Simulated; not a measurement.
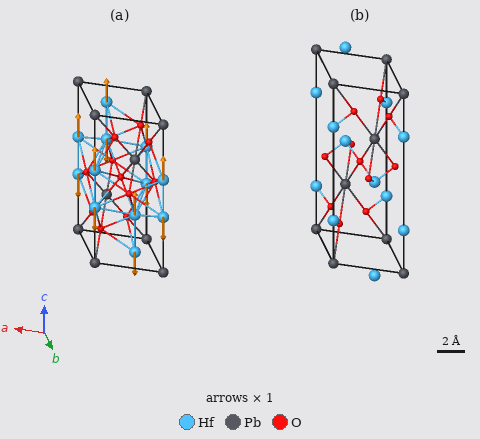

The structure of a crystal of Hf₂PbO₃ (a generated structure, set up in R-3m) (coarse preliminary run) before (left) and after (right) a relaxation, at one scale. The orange arrows give the displacements (the part carried along by the change of the cell is left out), at their true length.

A ball-and-stick model of the conventional cell (3 times the calculation's cell), seen from a free direction. Lengths and directions refer to the drawn axes.

The calculation used DFT PBE, scalar-relativistic, plane waves, PAW. (plane-wave cutoff 420 eV; k-point mesh 6 × 6 × 6; occupations gaussian; smearing width 0.1 eV; no spin polarisation; cell and atoms relaxed; force threshold 0.04 eV/Å; at most 70 steps)

Question: Summarise the run.

Answer: The largest moves relative to the cell, 2.06 Å, are those of Hf atoms. O and Pb stay in place. Cell: a = b 5.326 → 5.479 Å (+2.9 %), c 12.619 → 15.331 Å (+21.5 %). Volume +28.6 %. Near-neighbour distances that change, for instance: Hf–Hf 3.177 → 7.984 Å, Hf–O 3.101 → 4.841 Å, Hf–O 3.036 → 1.937 Å, Hf–Hf 3.243 → 4.274 Å. Near contacts open: Hf–Hf (3.18 → 7.98 Å), Hf–Hf (3.24 → 4.27 Å). The space group stays R-3m (No. 166). Over 15 accepted moves (17 points after the start) the energy falls by 13.516 eV per cell of the calculation. Largest force component: 0.96 eV/Å at the start, 0.025 eV/Å at the end. Pressure: −12.96 GPa at the start and 0.11 GPa at the end. The SCF was repeated twice at an unchanged geometry on a basis and grid sized afresh for the cell, which shifted the energy by 0.222 eV per cell of the calculation at most. Cost: 3.5 min on 1 thread of Arm Neoverse V2 (shared host), peak memory 0.53 GiB.
